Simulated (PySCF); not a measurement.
## Electronic structure of C3H9B3OSi (SMILES BCB(C#C[SiH3])OB) in real space

```yaml
atoms:
  - { symbol: B, position_ang: [1.2366, 2.3298, -0.5315] }
  - { symbol: C, position_ang: [1.1561, 1.5176, 0.7954] }
  - { symbol: B, position_ang: [0.7649, 0.0123, 0.3496] }
  - { symbol: C, position_ang: [-0.7111, -0.3819, 0.3102] }
  - { symbol: C, position_ang: [-1.8868, -0.6750, 0.3001] }
  - { symbol: Si, position_ang: [-3.6815, -1.1147, 0.2754] }
  - { symbol: O, position_ang: [1.6961, -0.8452, 0.0298] }
  - { symbol: B, position_ang: [2.6466, -1.6707, -0.2762] }
  - { symbol: H, position_ang: [2.2511, 2.4234, -1.1092] }
  - { symbol: H, position_ang: [0.2718, 2.8156, -0.9824] }
  - { symbol: H, position_ang: [2.1063, 1.4756, 1.3264] }
  - { symbol: H, position_ang: [0.3860, 1.8849, 1.4712] }
  - { symbol: H, position_ang: [-4.3551, -0.3834, 1.3523] }
  - { symbol: H, position_ang: [-3.8055, -2.5604, 0.4837] }
  - { symbol: H, position_ang: [-4.2275, -0.7299, -1.0288] }
  - { symbol: H, position_ang: [3.0163, -1.7437, -1.3952] }
  - { symbol: H, position_ang: [3.1288, -2.3422, 0.5676] }
```

Geometry: GFN2-xTB.

Computed with PBE0/def2-SVPD, SCF density, gas phase (PySCF).

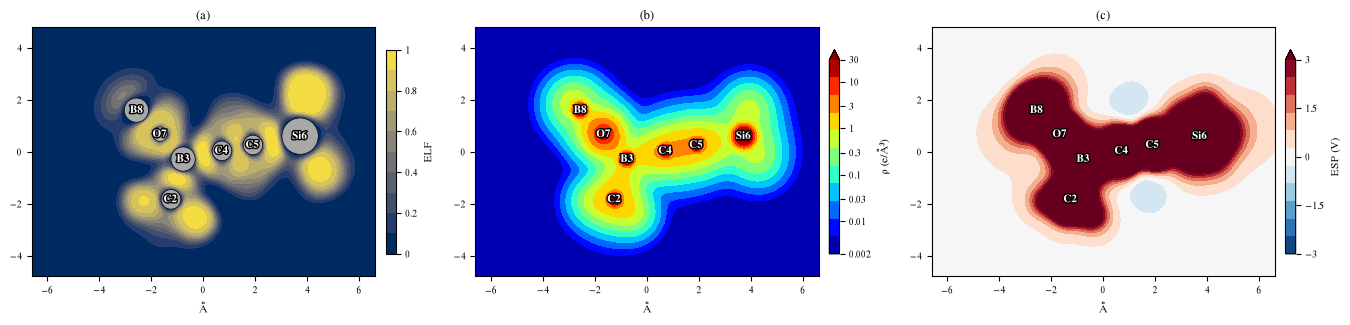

Figure 1. (a) ELF; (b) total electron density; (c) molecular electrostatic potential on the plane of atoms C4, B3 and O7. Grey discs cover the atomic cores in the ELF map.

Read the bonding off the picture.

The plane passes through C, B, Si and O nuclei. C–C (1.21 Å): the density is about 2.7 e/Å³ at the midpoint; the ELF peaks at about 0.90 between the atoms: a short, multiple covalent bond. B–O (1.30 Å): the density is about 2.3 e/Å³ at the midpoint; the ELF peaks at about 0.90 between the atoms; a polar covalent bond. C–B (1.53 Å): ρ is about 1.5 e/Å³ halfway; the ELF peaks at about 1 between the atoms (localised, covalent bonding). C–Si (1.85 Å): the density is about 0.93 e/Å³ at the midpoint; the ELF peaks at about 0.95 between the atoms: a shared electron pair. C–B (1.62 Å): ρ is about 1.2 e/Å³ halfway; the ELF peaks at about 0.95 between the atoms, as expected for localised, covalent bonding. In this plane, outside the dense part of the molecule, the potential is most negative (−0.7 V) near C5.

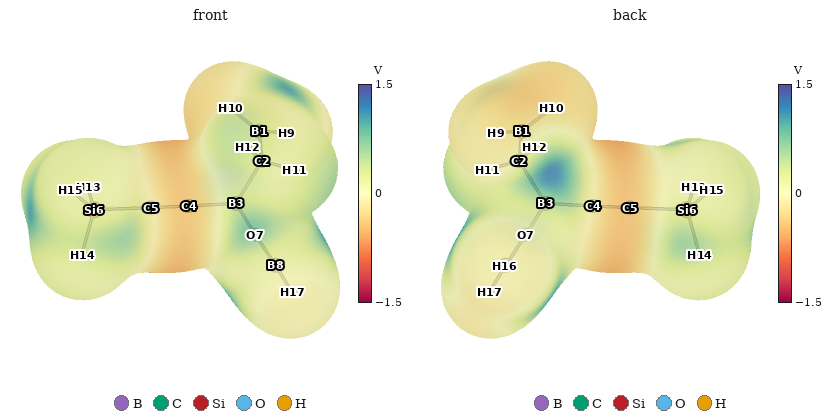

Figure 2. The electrostatic potential painted on the density surface at 0.001 e/bohr³, seen from the front and from behind; red is negative and blue positive.

Which sites attract a positive test charge, and which a negative one?

A positive charge is drawn to the negative regions and a negative charge to the positive ones. The most negative region (about −0.5 V, or −12 kcal/mol for a unit charge) lies over C4 and C5, the most positive (about +1.1 V, or +25 kcal/mol for a unit charge) over B1, B3 and B8.

What dipole moment does the calculation give?

Its dipole moment is 0.91 D.

Time and hardware: the TDDFT PBE0/def2-SVPD run behind this (17 atoms in its input) took 74 s of wall time on one thread of Intel Xeon Platinum 8259CL, with a peak memory of 0.9 GiB. The host was shared with other jobs.
